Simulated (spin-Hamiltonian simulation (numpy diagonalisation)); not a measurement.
# Powder EPR of Rh²⁺ at 9.8 GHz

The curve is the simulated first-derivative EPR signal of Rh²⁺ in a powder at 9.8 GHz. The parameters are chosen ones, not those of a real sample.

| parameter | value |
| --- | --- |
| electron spin S | 1/2 |
| g along x, y, z | 2.1994, 2.2759, 1.9939 |
| A(¹⁰³Rh) along x, y, z (MHz) | −21.0, −21.0, −19.2 |
| isotopes | natural |
| microwave frequency (GHz) | 9.8 |
| line width, peak to peak (mT) | 3 |

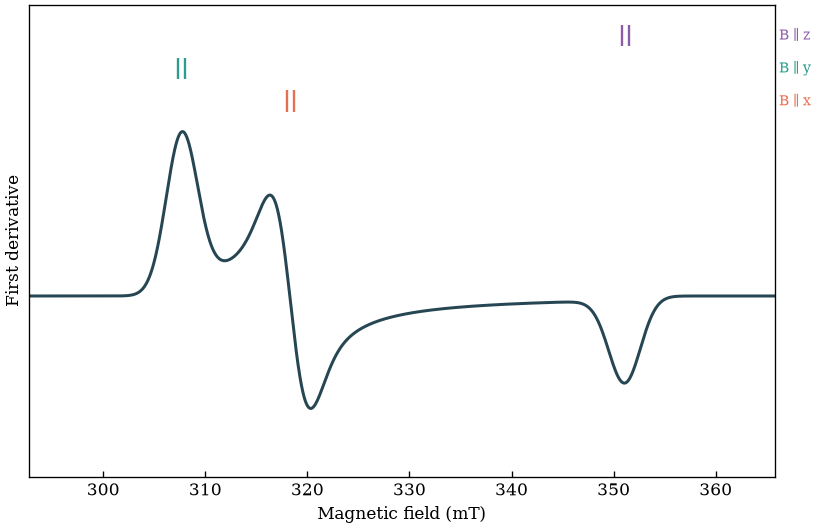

The marks above the curve show where single crystallites absorb with the field along the named axis, the nucleus included. The signal is spread out because g depends on direction. It starts near 307.7 mT, where crystallites with the axis of largest g (2.2759) along the field absorb, and ends near 351.2 mT (g = 1.9939).
